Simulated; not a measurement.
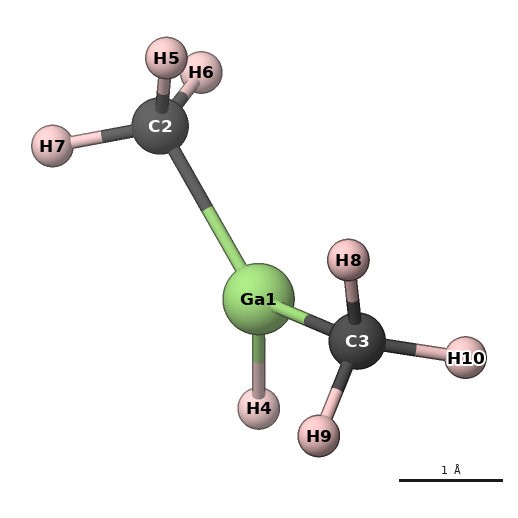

The geometry was computed by an optimisation with PBE0-D4/def2-TZVP.

List the bonds and their lengths.

```
  bond  length (Å)
Ga1–C2       1.971
Ga1–C3       1.971
Ga1–H4       1.580
 C2–H5       1.091
 C2–H6       1.094
 C2–H7       1.094
 C3–H8       1.091
 C3–H9       1.094
C3–H10       1.094
```

The PBE0-D4/def2-TZVP relaxation behind this (10 atoms in its input) needed 44 s of wall time on 8 threads of Intel Xeon at 2.5 GHz. The host was shared, so the time is rough. The program was a development build.
